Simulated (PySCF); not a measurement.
**Geometry relaxation of GePH$_{4}$O$_{4}$**

GePH$_{4}$O$_{4}$, multiplicity 2, SMILES O=P(O)(O)[O][GeH2], computed with PBE0-D3(BJ)/def2-SVP geometry optimisation, gas phase (PySCF 2.14.0).

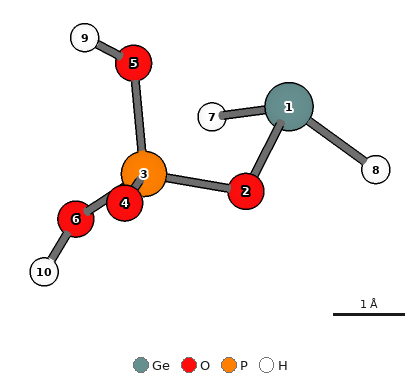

Fig. 1: The input geometry (ball-and-stick view, seen at a tilt; atoms are numbered from 1 in the order of the input). Sticks mark near contacts.

## Input
```
{"job": {"xc": "PBE0", "basis": "def2-SVP", "d3": "d3bj", "grid": 2, "kind": "geom", "shake": 0.01}, "charge": 0, "multiplicity": 2}
Ge     1.736935     1.048639     0.298494
O      0.449386     0.007784     1.092094
P     -0.876887    -0.223031     0.274907
O     -2.079791    -0.410550     0.993216
O     -0.812884     1.048032    -0.707143
O     -0.516532    -1.419896    -0.718911
H      2.020928     0.235779    -1.026497
H      2.853190     0.653919     1.340163
H     -1.671930     1.210466    -1.069405
H     -1.060863    -2.176724    -0.475443
```

The first line tells a small driver script what to run in PySCF; the rest is the geometry in Å.

Machine: 1 CPU thread, shared host.

Launch command:
```bash
OMP_NUM_THREADS=1 python <driver script> task.json out
```

## Log
```
step   0  E = -2720.41710218  max force = 0.080441
step   1  E = -2720.42869152  max force = 0.011087
step   2  E = -2720.42963132  max force = 0.005091
step   3  E = -2720.42996418  max force = 0.001791
step   4  E = -2720.43003878  max force = 0.001457
step   5  E = -2720.43006244  max force = 0.000940
step   6  E = -2720.43007018  max force = 0.000295
optimisation converged
```

## Trajectory as extended XYZ (Å, eV, eV/Å), 7 frames, from step=0 to step=6
```
10
Properties=species:S:1:pos:R:3:forces:R:3 step=0 energy=-74026.31990
Ge    1.7369    1.0486    0.2985    0.8875  -1.0557   0.3285
O     0.4494    0.0078    1.0921    0.1642   0.5290  -0.0699
P    -0.8769   -0.2230    0.2749    3.4412   0.3173  -1.5373
O    -2.0798   -0.4106    0.9932   -4.1365  -0.6059   2.3898
O    -0.8129    1.0480   -0.7071    0.6604   0.2678   0.0541
O    -0.5165   -1.4199   -0.7189    0.0232  -0.5902  -0.4416
H     2.0209    0.2358   -1.0265   -0.0843   0.4819   0.1206
H     2.8532    0.6539    1.3402   -0.0363   0.4710  -0.1935
H    -1.6719    1.2105   -1.0694   -0.9243   0.3815  -0.5609
H    -1.0609   -2.1767   -0.4754    0.0048  -0.1966  -0.0900
10
Properties=species:S:1:pos:R:3:forces:R:3 step=1 energy=-74026.63527
Ge    1.8284    1.0155    0.3552    0.1857  -0.4692   0.1884
O     0.4544    0.0044    1.0414    0.0275   0.2448  -0.2906
P    -0.9072   -0.2395    0.2606    0.5701   0.0703  -0.2512
O    -2.1328   -0.4185    1.0403   -0.5371  -0.0670   0.3890
O    -0.8695    1.0309   -0.7452   -0.0435  -0.0257   0.0141
O    -0.5889   -1.4735   -0.7310   -0.0153  -0.0616  -0.0163
H     2.1778    0.3832   -1.0280   -0.1063   0.1476   0.0517
H     2.9482    0.6839    1.3854   -0.0642   0.1478  -0.0167
H    -1.7429    1.2202   -1.1084   -0.0275   0.0291  -0.0443
H    -1.1260   -2.2321   -0.4688    0.0106  -0.0158  -0.0241
10
Properties=species:S:1:pos:R:3:forces:R:3 step=2 energy=-74026.66084
Ge    1.8650    0.9939    0.3779    0.0076  -0.1342   0.1470
O     0.4615    0.0043    1.0140    0.0214   0.1554  -0.2618
P    -0.9109   -0.2379    0.2511    0.1907   0.0434  -0.1297
O    -2.1254   -0.4075    1.0609   -0.1933  -0.0250   0.1718
O    -0.8959    1.0216   -0.7696    0.0275  -0.0578   0.0648
O    -0.6139   -1.4843   -0.7341    0.0093  -0.0066   0.0071
H     2.2075    0.4394   -1.0294   -0.0393   0.0170  -0.0081
H     2.9738    0.6782    1.4151   -0.0374   0.0186   0.0005
H    -1.7740    1.2084   -1.1248    0.0084  -0.0167   0.0088
H    -1.1462   -2.2418   -0.4597    0.0049   0.0059  -0.0005
10
Properties=species:S:1:pos:R:3:forces:R:3 step=3 energy=-74026.66990
Ge    1.8901    0.9902    0.3979   -0.0320   0.0447   0.0499
O     0.4679    0.0154    0.9789   -0.0097   0.0179  -0.0921
P    -0.9135   -0.2345    0.2401   -0.0074  -0.0037   0.0745
O    -2.1137   -0.3940    1.0813    0.0516   0.0016  -0.0553
O    -0.9099    1.0123   -0.7912   -0.0131  -0.0251   0.0155
O    -0.6285   -1.4939   -0.7327   -0.0154   0.0203   0.0166
H     2.2181    0.4995   -1.0331    0.0117  -0.0205  -0.0226
H     2.9776    0.6355    1.4378    0.0177  -0.0306   0.0114
H    -1.7927    1.1931   -1.1371   -0.0002  -0.0018  -0.0035
H    -1.1540   -2.2493   -0.4404   -0.0033  -0.0028   0.0056
10
Properties=species:S:1:pos:R:3:forces:R:3 step=4 energy=-74026.67193
Ge    1.9055    0.9957    0.4116   -0.0101   0.0356   0.0171
O     0.4736    0.0233    0.9603   -0.0338  -0.0009  -0.0464
P    -0.9132   -0.2300    0.2356   -0.0691  -0.0301   0.0749
O    -2.1062   -0.3858    1.0888    0.0749   0.0176  -0.0587
O    -0.9230    1.0061   -0.8066    0.0107   0.0061   0.0116
O    -0.6383   -1.4977   -0.7283   -0.0004  -0.0022   0.0032
H     2.2284    0.5413   -1.0339    0.0139  -0.0089  -0.0047
H     2.9839    0.5928    1.4451    0.0113  -0.0150  -0.0073
H    -1.8092    1.1796   -1.1479    0.0032  -0.0061   0.0046
H    -1.1600   -2.2508   -0.4231   -0.0007   0.0040   0.0056
10
Properties=species:S:1:pos:R:3:forces:R:3 step=5 energy=-74026.67257
Ge    1.9119    1.0012    0.4208   -0.0150   0.0074   0.0047
O     0.4756    0.0250    0.9489    0.0078  -0.0162  -0.0043
P    -0.9142   -0.2301    0.2331   -0.0314  -0.0061   0.0483
O    -2.1034   -0.3767    1.0919    0.0344   0.0080  -0.0307
O    -0.9240    1.0008   -0.8141   -0.0029   0.0126  -0.0147
O    -0.6469   -1.5051   -0.7229    0.0002  -0.0018   0.0012
H     2.2325    0.5776   -1.0354    0.0055  -0.0012   0.0021
H     2.9899    0.5629    1.4409    0.0045  -0.0029  -0.0074
H    -1.8110    1.1730   -1.1536   -0.0006  -0.0001  -0.0011
H    -1.1688   -2.2541   -0.4081   -0.0025   0.0003   0.0020
10
Properties=species:S:1:pos:R:3:forces:R:3 step=6 energy=-74026.67278
Ge    1.9135    1.0036    0.4272   -0.0039   0.0016  -0.0037
O     0.4782    0.0215    0.9451    0.0142  -0.0152   0.0069
P    -0.9137   -0.2300    0.2333   -0.0082   0.0005   0.0011
O    -2.1021   -0.3686    1.0934   -0.0029   0.0069   0.0030
O    -0.9210    0.9966   -0.8194    0.0024   0.0073  -0.0080
O    -0.6535   -1.5104   -0.7174    0.0015  -0.0050   0.0004
H     2.2295    0.6039   -1.0369   -0.0010   0.0017   0.0019
H     2.9966    0.5439    1.4327    0.0009   0.0022  -0.0017
H    -1.8079    1.1693   -1.1589   -0.0010   0.0002   0.0002
H    -1.1780   -2.2553   -0.3976   -0.0021  -0.0002  -0.0002
```

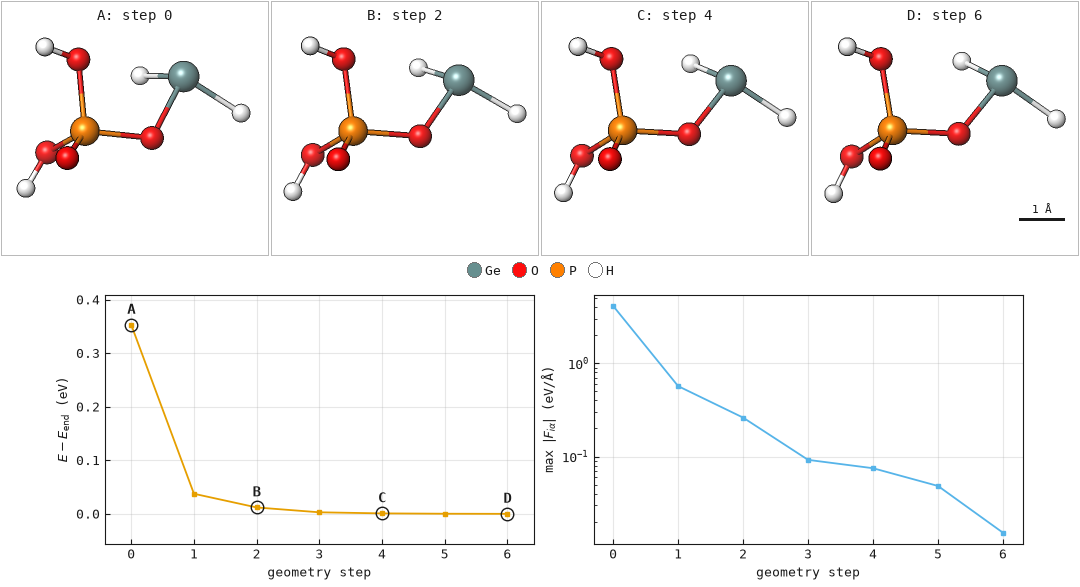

Fig. 2: Frames of the relaxation (ball-and-stick view, seen at a tilt) above the curves, on which the letters mark them (steps are counted from 0).

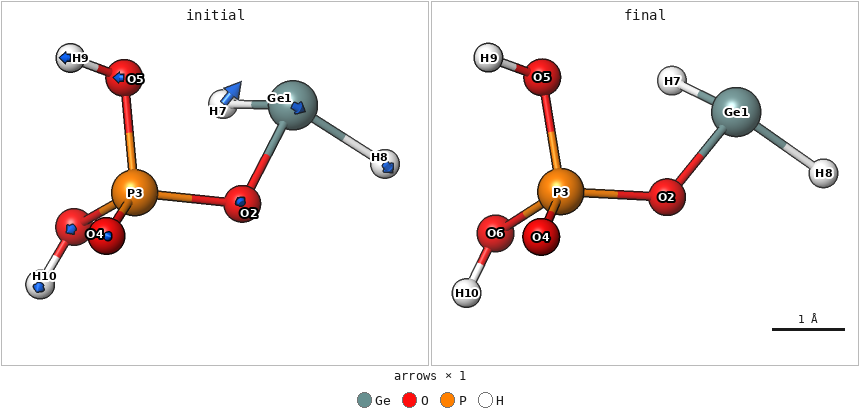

Fig. 3: Before (left) and after (right) the relaxation, at one scale (ball-and-stick view, seen at a tilt). The blue arrows give the displacements, at true length. The atom that moves furthest after the best rigid fit is H7 (0.42 Å). By element the largest moves are H 0.42 Å, Ge 0.22 Å, O 0.17 Å, P 0.06 Å. Distances before and after: P3–O4 1.414 → 1.474 Å, Ge1–H7 1.580 → 1.550 Å, Ge1–O2 1.836 → 1.815 Å, P3–O6 1.597 → 1.616 Å. Among the angles that change: Ge1–O2–P3 116.7° → 130.8°, O2–Ge1–H8 94.0° → 102.0°, H7–Ge1–H8 107.3° → 113.2°. Over 6 geometry steps the energy falls by 0.353 eV. The largest force component goes from 4.1 to 0.015 eV/Å. (Atoms are counted from 1 in the order of the input.)

## Results in brief

- outcome: converged
- total energy: −2720.430070 hartree
- ⟨S²⟩: 0.751
- dipole moment: 2.68 D
- point group: C1
- wall time: 2.1 min
- peak memory: 0.66 GiB

Hardware: one thread of Arm Neoverse V1. The machine was shared with other jobs.
